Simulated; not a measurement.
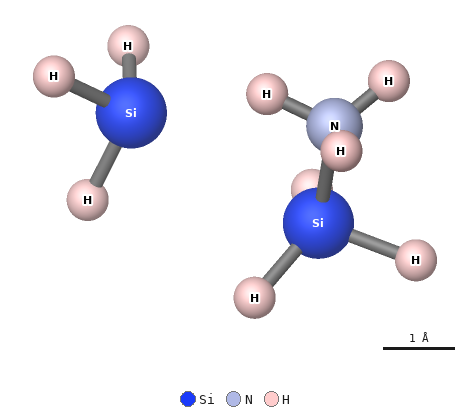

**Figure 1.** The structure as given in the input (ball-and-stick view, seen at a tilt).

Si2NH9: molecular dynamics (part 1 of 5)

Si2NH9, computed with RKS B3LYP-D4/6-31G*.

It belongs to a series of runs on one base structure; here: dynamics from the highest image of the converged band.

Input:
```yaml
crystal:
  periodic: [false, false, false]
  atoms:
    - { symbol: Si, position_ang: [0.076177, 0.099954, 0.084661] }
    - { symbol: "N", position_ang: [-0.157976, 0.131862, 1.985205] }
    - { symbol: H, position_ang: [-1.136696, 0.095717, 2.294527] }
    - { symbol: H, position_ang: [0.302019, 0.930073, 2.438163] }
    - { symbol: H, position_ang: [1.444325, 0.4485, -0.331458] }
    - { symbol: H, position_ang: [-0.763215, 1.324196, -0.139721] }
    - { symbol: H, position_ang: [-0.615, -1.007194, -0.597838] }
    - { symbol: Si, position_ang: [1.550556, -2.445331, 1.073445] }
    - { symbol: H, position_ang: [0.708665, -3.682905, 0.880209] }
    - { symbol: H, position_ang: [2.335536, -2.396862, -0.215817] }
    - { symbol: H, position_ang: [2.592177, -2.908678, 2.062363] }
    - { symbol: H, position_ang: [0.374633, -0.778133, 2.188962] }
basis:
  gaussian: { orbitals: "6-31G*" }
hamiltonian:
  xc: b3lyp
  dispersion: d4
md:
  timestep: 0.5
  n_steps: 200
  ensemble: nve
  temperature: 300.0
  initial_velocities: maxwell_boltzmann
  seed: 10440
```

Hardware: 1 thread of Arm Neoverse V2, 24 GiB of memory available, shared host.

Launched with:
```bash
dft run input.yaml --threads 1 --pin off --max-ram 2048MiB --backend cpu --events-out ev --progress --plain --runs-dir out
```

The program's output:
```
Engine: dft, aarch64-unknown-linux-gnu
Functional definition: B3LYP
  parameter a0 = 0.2
  parameter ax = 0.72
  parameter ac = 0.81
  exchange = (1 - a0 - ax)*slater_x + ax*b88_x + a0*exact_x
  correlation = (1 - ac)*vwn_rpa_c + ac*lyp_c
815 factors; integrals over basis functions are off by at most 6.3e-4 eV
mean field evaluation 1: about -17386.2079 eV, gradient 4.1e1 eV
mean field evaluation 2: about -17384.6116 eV, gradient 5.1e1 eV
mean field evaluation 4: about -17389.8986 eV, gradient 1.4e0 eV
mean field evaluation 8: about -17389.9198 eV, gradient 1.2e-2 eV
mean field -17389.91977395 eV, -639.0677643815 hartree, gradient 2.3e-5 eV, S^2 0.000000; 0 other end points of the search recorded, 0 dependent functions left out
the calculation of the forces begins
reference -17389.92004561 eV, -639.0677743651 hartree; 22, 22 occupied and 49, 49 virtual orbitals, 815 factors
md step     0: t =     0.00 fs  T =   300.0 K  F+E_penalty+E_count = -17390.29988492 eV  E_kin = 0.387780 eV  conserved = -17389.91210493 eV  (23 SCF iters)
these checks for a lower state are left out or cut short: starts, cluster_reference, orbital_swaps, neighbouring_geometries, increment
815 factors; integrals over basis functions are off by at most 6.4e-4 eV
mean field evaluation 16: about -17389.8971 eV, gradient 7.0e-1 eV
mean field -17389.91264783 eV, -639.0675025017 hartree, gradient 8.0e-5 eV, S^2 0.000000; 0 other end points of the search recorded, 0 dependent functions left out
the calculation of the forces begins
reference -17389.91291945 eV, -639.0675124835 hartree; 22, 22 occupied and 49, 49 virtual orbitals, 815 factors
md step     1: t =     0.50 fs  T =   294.5 K  F+E_penalty+E_count = -17390.29268173 eV  E_kin = 0.380675 eV  conserved = -17389.91200636 eV  (25 SCF iters, 3 dispersion substeps)
[... from here on the SCF iterations and repeated set-up lines of each step are left out, up to the last step ...]
md step     2: t =     1.00 fs  T =   279.5 K  F+E_penalty+E_count = -17390.27312853 eV  E_kin = 0.361322 eV  conserved = -17389.91180683 eV  (25 SCF iters, 3 dispersion substeps)
md step     3: t =     1.50 fs  T =   257.4 K  F+E_penalty+E_count = -17390.24426358 eV  E_kin = 0.332714 eV  conserved = -17389.91154971 eV  (25 SCF iters, 3 dispersion substeps)
md step     4: t =     2.00 fs  T =   231.2 K  F+E_penalty+E_count = -17390.21007461 eV  E_kin = 0.298794 eV  conserved = -17389.91128023 eV  (22 SCF iters, 3 dispersion substeps)
md step     5: t =     2.50 fs  T =   204.0 K  F+E_penalty+E_count = -17390.17477260 eV  E_kin = 0.263733 eV  conserved = -17389.91103971 eV  (23 SCF iters, 3 dispersion substeps)
md step     6: t =     3.00 fs  T =   178.9 K  F+E_penalty+E_count = -17390.14213853 eV  E_kin = 0.231281 eV  conserved = -17389.91085791 eV  (23 SCF iters, 3 dispersion substeps)
md step     7: t =     3.50 fs  T =   158.0 K  F+E_penalty+E_count = -17390.11504382 eV  E_kin = 0.204293 eV  conserved = -17389.91075062 eV  (22 SCF iters, 3 dispersion substeps)
md step     8: t =     4.00 fs  T =   142.7 K  F+E_penalty+E_count = -17390.09519334 eV  E_kin = 0.184474 eV  conserved = -17389.91071910 eV  (22 SCF iters, 3 dispersion substeps)
md step     9: t =     4.50 fs  T =   133.3 K  F+E_penalty+E_count = -17390.08309993 eV  E_kin = 0.172348 eV  conserved = -17389.91075241 eV  (23 SCF iters, 3 dispersion substeps)
md step    10: t =     5.00 fs  T =   129.5 K  F+E_penalty+E_count = -17390.07825076 eV  E_kin = 0.167418 eV  conserved = -17389.91083269 eV  (22 SCF iters, 3 dispersion substeps)
md step    11: t =     5.50 fs  T =   130.3 K  F+E_penalty+E_count = -17390.07938419 eV  E_kin = 0.168442 eV  conserved = -17389.91094174 eV  (23 SCF iters, 3 dispersion substeps)
md step    12: t =     6.00 fs  T =   134.4 K  F+E_penalty+E_count = -17390.08477563 eV  E_kin = 0.173710 eV  conserved = -17389.91106604 eV  (22 SCF iters, 3 dispersion substeps)
md step    13: t =     6.50 fs  T =   140.2 K  F+E_penalty+E_count = -17390.09245138 eV  E_kin = 0.181252 eV  conserved = -17389.91119892 eV  (22 SCF iters, 3 dispersion substeps)
md step    14: t =     7.00 fs  T =   146.2 K  F+E_penalty+E_count = -17390.10030764 eV  E_kin = 0.188970 eV  conserved = -17389.91133749 eV  (22 SCF iters, 3 dispersion substeps)
md step    15: t =     7.50 fs  T =   150.6 K  F+E_penalty+E_count = -17390.10618580 eV  E_kin = 0.194713 eV  conserved = -17389.91147259 eV  (21 SCF iters, 3 dispersion substeps)
md step    16: t =     8.00 fs  T =   152.0 K  F+E_penalty+E_count = -17390.10801940 eV  E_kin = 0.196433 eV  conserved = -17389.91158656 eV  (22 SCF iters, 3 dispersion substeps)
md step    17: t =     8.50 fs  T =   148.9 K  F+E_penalty+E_count = -17390.10412546 eV  E_kin = 0.192474 eV  conserved = -17389.91165118 eV  (21 SCF iters, 3 dispersion substeps)
md step    18: t =     9.00 fs  T =   140.8 K  F+E_penalty+E_count = -17390.09364195 eV  E_kin = 0.182006 eV  conserved = -17389.91163590 eV  (22 SCF iters, 3 dispersion substeps)
md step    19: t =     9.50 fs  T =   128.0 K  F+E_penalty+E_count = -17390.07698572 eV  E_kin = 0.165465 eV  conserved = -17389.91152091 eV  (22 SCF iters, 3 dispersion substeps)
md step    20: t =    10.00 fs  T =   112.0 K  F+E_penalty+E_count = -17390.05613311 eV  E_kin = 0.144823 eV  conserved = -17389.91131034 eV  (25 SCF iters, 3 dispersion substeps)
md step    21: t =    10.50 fs  T =    95.5 K  F+E_penalty+E_count = -17390.03453014 eV  E_kin = 0.123492 eV  conserved = -17389.91103804 eV  (22 SCF iters, 3 dispersion substeps)
md step    22: t =    11.00 fs  T =    81.8 K  F+E_penalty+E_count = -17390.01654074 eV  E_kin = 0.105776 eV  conserved = -17389.91076445 eV  (23 SCF iters, 3 dispersion substeps)
md step    23: t =    11.50 fs  T =    74.2 K  F+E_penalty+E_count = -17390.00649523 eV  E_kin = 0.095933 eV  conserved = -17389.91056196 eV  (22 SCF iters, 3 dispersion substeps)
md step    24: t =    12.00 fs  T =    75.1 K  F+E_penalty+E_count = -17390.00757325 eV  E_kin = 0.097082 eV  conserved = -17389.91049159 eV  (22 SCF iters, 3 dispersion substeps)
md step    25: t =    12.50 fs  T =    85.3 K  F+E_penalty+E_count = -17390.02086912 eV  E_kin = 0.110288 eV  conserved = -17389.91058108 eV  (22 SCF iters, 3 dispersion substeps)
md step    26: t =    13.00 fs  T =   103.8 K  F+E_penalty+E_count = -17390.04496878 eV  E_kin = 0.134155 eV  conserved = -17389.91081368 eV  (22 SCF iters, 3 dispersion substeps)
md step    27: t =    13.50 fs  T =   127.7 K  F+E_penalty+E_count = -17390.07620713 eV  E_kin = 0.165073 eV  conserved = -17389.91113381 eV  (23 SCF iters, 3 dispersion substeps)
md step    28: t =    14.00 fs  T =   153.2 K  F+E_penalty+E_count = -17390.10952827 eV  E_kin = 0.198064 eV  conserved = -17389.91146457 eV  (21 SCF iters, 3 dispersion substeps)
md step    29: t =    14.50 fs  T =   176.3 K  F+E_penalty+E_count = -17390.13967194 eV  E_kin = 0.227940 eV  conserved = -17389.91173214 eV  (22 SCF iters, 3 dispersion substeps)
md step    30: t =    15.00 fs  T =   193.7 K  F+E_penalty+E_count = -17390.16232233 eV  E_kin = 0.250436 eV  conserved = -17389.91188599 eV  (23 SCF iters, 3 dispersion substeps)
md step    31: t =    15.50 fs  T =   203.5 K  F+E_penalty+E_count = -17390.17491392 eV  E_kin = 0.263006 eV  conserved = -17389.91190795 eV  (22 SCF iters, 3 dispersion substeps)
md step    32: t =    16.00 fs  T =   205.1 K  F+E_penalty+E_count = -17390.17693430 eV  E_kin = 0.265121 eV  conserved = -17389.91181287 eV  (23 SCF iters, 3 dispersion substeps)
md step    33: t =    16.50 fs  T =   199.7 K  F+E_penalty+E_count = -17390.16971678 eV  E_kin = 0.258078 eV  conserved = -17389.91163898 eV  (23 SCF iters, 3 dispersion substeps)
md step    34: t =    17.00 fs  T =   189.1 K  F+E_penalty+E_count = -17390.15585789 eV  E_kin = 0.244423 eV  conserved = -17389.91143459 eV  (22 SCF iters, 3 dispersion substeps)
md step    35: t =    17.50 fs  T =   175.8 K  F+E_penalty+E_count = -17390.13847374 eV  E_kin = 0.227231 eV  conserved = -17389.91124261 eV  (22 SCF iters, 3 dispersion substeps)
md step    36: t =    18.00 fs  T =   162.0 K  F+E_penalty+E_count = -17390.12052758 eV  E_kin = 0.209437 eV  conserved = -17389.91109066 eV  (21 SCF iters, 3 dispersion substeps)
md step    37: t =    18.50 fs  T =   149.6 K  F+E_penalty+E_count = -17390.10439107 eV  E_kin = 0.193403 eV  conserved = -17389.91098786 eV  (22 SCF iters, 3 dispersion substeps)
md step    38: t =    19.00 fs  T =   139.8 K  F+E_penalty+E_count = -17390.09168666 eV  E_kin = 0.180757 eV  conserved = -17389.91092975 eV  (22 SCF iters, 3 dispersion substeps)
md step    39: t =    19.50 fs  T =   133.4 K  F+E_penalty+E_count = -17390.08334141 eV  E_kin = 0.172435 eV  conserved = -17389.91090626 eV  (22 SCF iters, 3 dispersion substeps)
md step    40: t =    20.00 fs  T =   130.6 K  F+E_penalty+E_count = -17390.07973006 eV  E_kin = 0.168820 eV  conserved = -17389.91090996 eV  (22 SCF iters, 3 dispersion substeps)
md step    41: t =    20.50 fs  T =   131.4 K  F+E_penalty+E_count = -17390.08079331 eV  E_kin = 0.169856 eV  conserved = -17389.91093769 eV  (22 SCF iters, 3 dispersion substeps)
md step    42: t =    21.00 fs  T =   135.5 K  F+E_penalty+E_count = -17390.08608553 eV  E_kin = 0.175094 eV  conserved = -17389.91099106 eV  (22 SCF iters, 3 dispersion substeps)
md step    43: t =    21.50 fs  T =   142.1 K  F+E_penalty+E_count = -17390.09475567 eV  E_kin = 0.183683 eV  conserved = -17389.91107274 eV  (25 SCF iters, 3 dispersion substeps)
md step    44: t =    22.00 fs  T =   150.3 K  F+E_penalty+E_count = -17390.10551158 eV  E_kin = 0.194329 eV  conserved = -17389.91118263 eV  (21 SCF iters, 3 dispersion substeps)
md step    45: t =    22.50 fs  T =   158.8 K  F+E_penalty+E_count = -17390.11662779 eV  E_kin = 0.205312 eV  conserved = -17389.91131535 eV  (21 SCF iters, 3 dispersion substeps)
md step    46: t =    23.00 fs  T =   166.0 K  F+E_penalty+E_count = -17390.12604688 eV  E_kin = 0.214590 eV  conserved = -17389.91145691 eV  (23 SCF iters, 3 dispersion substeps)
md step    47: t =    23.50 fs  T =   170.2 K  F+E_penalty+E_count = -17390.13161145 eV  E_kin = 0.220027 eV  conserved = -17389.91158416 eV  (23 SCF iters, 3 dispersion substeps)
md step    48: t =    24.00 fs  T =   170.0 K  F+E_penalty+E_count = -17390.13143122 eV  E_kin = 0.219763 eV  conserved = -17389.91166827 eV  (23 SCF iters, 3 dispersion substeps)
md step    49: t =    24.50 fs  T =   164.5 K  F+E_penalty+E_count = -17390.12434199 eV  E_kin = 0.212663 eV  conserved = -17389.91167850 eV  (23 SCF iters, 3 dispersion substeps)
md step    50: t =    25.00 fs  T =   153.8 K  F+E_penalty+E_count = -17390.11036950 eV  E_kin = 0.198776 eV  conserved = -17389.91159306 eV  (23 SCF iters, 3 dispersion substeps)
md step    51: t =    25.50 fs  T =   139.0 K  F+E_penalty+E_count = -17390.09104564 eV  E_kin = 0.179636 eV  conserved = -17389.91141000 eV  (23 SCF iters, 3 dispersion substeps)
md step    52: t =    26.00 fs  T =   122.4 K  F+E_penalty+E_count = -17390.06940844 eV  E_kin = 0.158253 eV  conserved = -17389.91115570 eV  (23 SCF iters, 3 dispersion substeps)
md step    53: t =    26.50 fs  T =   107.3 K  F+E_penalty+E_count = -17390.04956211 eV  E_kin = 0.138677 eV  conserved = -17389.91088490 eV  (23 SCF iters, 3 dispersion substeps)
md step    54: t =    27.00 fs  T =    96.8 K  F+E_penalty+E_count = -17390.03580957 eV  E_kin = 0.125141 eV  conserved = -17389.91066868 eV  (22 SCF iters, 3 dispersion substeps)
md step    55: t =    27.50 fs  T =    93.6 K  F+E_penalty+E_count = -17390.03155740 eV  E_kin = 0.120987 eV  conserved = -17389.91057038 eV  (22 SCF iters, 3 dispersion substeps)
md step    56: t =    28.00 fs  T =    98.8 K  F+E_penalty+E_count = -17390.03834969 eV  E_kin = 0.127728 eV  conserved = -17389.91062193 eV  (22 SCF iters, 3 dispersion substeps)
md step    57: t =    28.50 fs  T =   111.9 K  F+E_penalty+E_count = -17390.05539096 eV  E_kin = 0.144581 eV  conserved = -17389.91081024 eV  (21 SCF iters, 3 dispersion substeps)
md step    58: t =    29.00 fs  T =   130.5 K  F+E_penalty+E_count = -17390.07975164 eV  E_kin = 0.168669 eV  conserved = -17389.91108237 eV  (22 SCF iters, 3 dispersion substeps)
md step    59: t =    29.50 fs  T =   151.5 K  F+E_penalty+E_count = -17390.10717691 eV  E_kin = 0.195811 eV  conserved = -17389.91136606 eV  (23 SCF iters, 3 dispersion substeps)
md step    60: t =    30.00 fs  T =   171.4 K  F+E_penalty+E_count = -17390.13319187 eV  E_kin = 0.221596 eV  conserved = -17389.91159547 eV  (23 SCF iters, 3 dispersion substeps)
md step    61: t =    30.50 fs  T =   187.5 K  F+E_penalty+E_count = -17390.15412139 eV  E_kin = 0.242392 eV  conserved = -17389.91172983 eV  (24 SCF iters, 3 dispersion substeps)
md step    62: t =    31.00 fs  T =   198.0 K  F+E_penalty+E_count = -17390.16773748 eV  E_kin = 0.255979 eV  conserved = -17389.91175857 eV  (25 SCF iters, 3 dispersion substeps)
md step    63: t =    31.50 fs  T =   202.5 K  F+E_penalty+E_count = -17390.17343480 eV  E_kin = 0.261736 eV  conserved = -17389.91169845 eV  (24 SCF iters, 3 dispersion substeps)
md step    64: t =    32.00 fs  T =   201.5 K  F+E_penalty+E_count = -17390.17199662 eV  E_kin = 0.260416 eV  conserved = -17389.91158099 eV  (23 SCF iters, 3 dispersion substeps)
md step    65: t =    32.50 fs  T =   196.3 K  F+E_penalty+E_count = -17390.16512520 eV  E_kin = 0.253685 eV  conserved = -17389.91143986 eV  (24 SCF iters, 3 dispersion substeps)
md step    66: t =    33.00 fs  T =   188.5 K  F+E_penalty+E_count = -17390.15492474 eV  E_kin = 0.243622 eV  conserved = -17389.91130258 eV  (23 SCF iters, 3 dispersion substeps)
md step    67: t =    33.50 fs  T =   179.7 K  F+E_penalty+E_count = -17390.14347916 eV  E_kin = 0.232295 eV  conserved = -17389.91118439 eV  (23 SCF iters, 3 dispersion substeps)
md step    68: t =    34.00 fs  T =   171.4 K  F+E_penalty+E_count = -17390.13260442 eV  E_kin = 0.221514 eV  conserved = -17389.91108995 eV  (23 SCF iters, 3 dispersion substeps)
md step    69: t =    34.50 fs  T =   164.6 K  F+E_penalty+E_count = -17390.12376863 eV  E_kin = 0.212752 eV  conserved = -17389.91101657 eV  (23 SCF iters, 3 dispersion substeps)
md step    70: t =    35.00 fs  T =   160.3 K  F+E_penalty+E_count = -17390.11812089 eV  E_kin = 0.207159 eV  conserved = -17389.91096162 eV  (23 SCF iters, 3 dispersion substeps)
md step    71: t =    35.50 fs  T =   159.1 K  F+E_penalty+E_count = -17390.11652813 eV  E_kin = 0.205602 eV  conserved = -17389.91092641 eV  (23 SCF iters, 3 dispersion substeps)
md step    72: t =    36.00 fs  T =   161.4 K  F+E_penalty+E_count = -17390.11954123 eV  E_kin = 0.208622 eV  conserved = -17389.91091968 eV  (23 SCF iters, 3 dispersion substeps)
md step    73: t =    36.50 fs  T =   167.3 K  F+E_penalty+E_count = -17390.12725596 eV  E_kin = 0.216302 eV  conserved = -17389.91095407 eV  (23 SCF iters, 3 dispersion substeps)
md step    74: t =    37.00 fs  T =   176.5 K  F+E_penalty+E_count = -17390.13912081 eV  E_kin = 0.228082 eV  conserved = -17389.91103847 eV  (23 SCF iters, 3 dispersion substeps)
md step    75: t =    37.50 fs  T =   187.7 K  F+E_penalty+E_count = -17390.15380346 eV  E_kin = 0.242632 eV  conserved = -17389.91117171 eV  (23 SCF iters, 3 dispersion substeps)
md step    76: t =    38.00 fs  T =   199.5 K  F+E_penalty+E_count = -17390.16922350 eV  E_kin = 0.257884 eV  conserved = -17389.91133914 eV  (24 SCF iters, 3 dispersion substeps)
md step    77: t =    38.50 fs  T =   209.9 K  F+E_penalty+E_count = -17390.18280007 eV  E_kin = 0.271287 eV  conserved = -17389.91151310 eV  (25 SCF iters, 3 dispersion substeps)
md step    78: t =    39.00 fs  T =   216.8 K  F+E_penalty+E_count = -17390.19188572 eV  E_kin = 0.280225 eV  conserved = -17389.91166068 eV  (25 SCF iters, 3 dispersion substeps)
md step    79: t =    39.50 fs  T =   218.6 K  F+E_penalty+E_count = -17390.19429109 eV  E_kin = 0.282542 eV  conserved = -17389.91174883 eV  (25 SCF iters, 3 dispersion substeps)
md step    80: t =    40.00 fs  T =   214.3 K  F+E_penalty+E_count = -17390.18880313 eV  E_kin = 0.277053 eV  conserved = -17389.91175047 eV  (25 SCF iters, 3 dispersion substeps)
md step    81: t =    40.50 fs  T =   204.2 K  F+E_penalty+E_count = -17390.17559900 eV  E_kin = 0.263949 eV  conserved = -17389.91165031 eV  (24 SCF iters, 3 dispersion substeps)
md step    82: t =    41.00 fs  T =   189.5 K  F+E_penalty+E_count = -17390.15645892 eV  E_kin = 0.245007 eV  conserved = -17389.91145234 eV  (25 SCF iters, 3 dispersion substeps)
md step    83: t =    41.50 fs  T =   172.9 K  F+E_penalty+E_count = -17390.13467159 eV  E_kin = 0.223487 eV  conserved = -17389.91118426 eV  (25 SCF iters, 3 dispersion substeps)
md step    84: t =    42.00 fs  T =   157.6 K  F+E_penalty+E_count = -17390.11456469 eV  E_kin = 0.203667 eV  conserved = -17389.91089745 eV  (24 SCF iters, 3 dispersion substeps)
md step    85: t =    42.50 fs  T =   147.0 K  F+E_penalty+E_count = -17390.10069037 eV  E_kin = 0.190036 eV  conserved = -17389.91065474 eV  (24 SCF iters, 3 dispersion substeps)
md step    86: t =    43.00 fs  T =   144.2 K  F+E_penalty+E_count = -17390.09686061 eV  E_kin = 0.186353 eV  conserved = -17389.91050779 eV  (24 SCF iters, 3 dispersion substeps)
md step    87: t =    43.50 fs  T =   150.8 K  F+E_penalty+E_count = -17390.10535804 eV  E_kin = 0.194881 eV  conserved = -17389.91047675 eV  (24 SCF iters, 3 dispersion substeps)
md step    88: t =    44.00 fs  T =   167.2 K  F+E_penalty+E_count = -17390.12662515 eV  E_kin = 0.216083 eV  conserved = -17389.91054197 eV  (24 SCF iters, 3 dispersion substeps)
md step    89: t =    44.50 fs  T =   192.6 K  F+E_penalty+E_count = -17390.15954807 eV  E_kin = 0.248892 eV  conserved = -17389.91065562 eV  (25 SCF iters, 3 dispersion substeps)
md step    90: t =    45.00 fs  T =   225.4 K  F+E_penalty+E_count = -17390.20217573 eV  E_kin = 0.291413 eV  conserved = -17389.91076244 eV  (25 SCF iters, 3 dispersion substeps)
md step    91: t =    45.50 fs  T =   264.4 K  F+E_penalty+E_count = -17390.25256882 eV  E_kin = 0.341744 eV  conserved = -17389.91082446 eV  (25 SCF iters, 3 dispersion substeps)
md step    92: t =    46.00 fs  T =   308.4 K  F+E_penalty+E_count = -17390.30952679 eV  E_kin = 0.398699 eV  conserved = -17389.91082731 eV  (25 SCF iters, 3 dispersion substeps)
md step    93: t =    46.50 fs  T =   357.7 K  F+E_penalty+E_count = -17390.37315469 eV  E_kin = 0.462377 eV  conserved = -17389.91077781 eV  (24 SCF iters, 3 dispersion substeps)
md step    94: t =    47.00 fs  T =   413.4 K  F+E_penalty+E_count = -17390.44505374 eV  E_kin = 0.534345 eV  conserved = -17389.91070882 eV  (25 SCF iters, 3 dispersion substeps)
md step    95: t =    47.50 fs  T =   477.2 K  F+E_penalty+E_count = -17390.52746280 eV  E_kin = 0.616775 eV  conserved = -17389.91068768 eV  (24 SCF iters, 3 dispersion substeps)
md step    96: t =    48.00 fs  T =   549.9 K  F+E_penalty+E_count = -17390.62154276 eV  E_kin = 0.710737 eV  conserved = -17389.91080605 eV  (24 SCF iters, 3 dispersion substeps)
md step    97: t =    48.50 fs  T =   630.4 K  F+E_penalty+E_count = -17390.72603406 eV  E_kin = 0.814860 eV  conserved = -17389.91117430 eV  (25 SCF iters, 3 dispersion substeps)
md step    98: t =    49.00 fs  T =   715.1 K  F+E_penalty+E_count = -17390.83620141 eV  E_kin = 0.924282 eV  conserved = -17389.91191955 eV  (23 SCF iters, 3 dispersion substeps)
md step    99: t =    49.50 fs  T =   796.3 K  F+E_penalty+E_count = -17390.94241927 eV  E_kin = 1.029276 eV  conserved = -17389.91314345 eV  (23 SCF iters, 3 dispersion substeps)
md step   100: t =    50.00 fs  T =   862.0 K  F+E_penalty+E_count = -17391.02901479 eV  E_kin = 1.114205 eV  conserved = -17389.91480974 eV  (23 SCF iters, 3 dispersion substeps)
md step   101: t =    50.50 fs  T =   896.4 K  F+E_penalty+E_count = -17391.07520745 eV  E_kin = 1.158629 eV  conserved = -17389.91657892 eV  (23 SCF iters, 3 dispersion substeps)
md step   102: t =    51.00 fs  T =   884.3 K  F+E_penalty+E_count = -17391.06067911 eV  E_kin = 1.143032 eV  conserved = -17389.91764752 eV  (23 SCF iters, 3 dispersion substeps)
md step   103: t =    51.50 fs  T =   820.7 K  F+E_penalty+E_count = -17390.97765943 eV  E_kin = 1.060772 eV  conserved = -17389.91688722 eV  (24 SCF iters, 3 dispersion substeps)
```
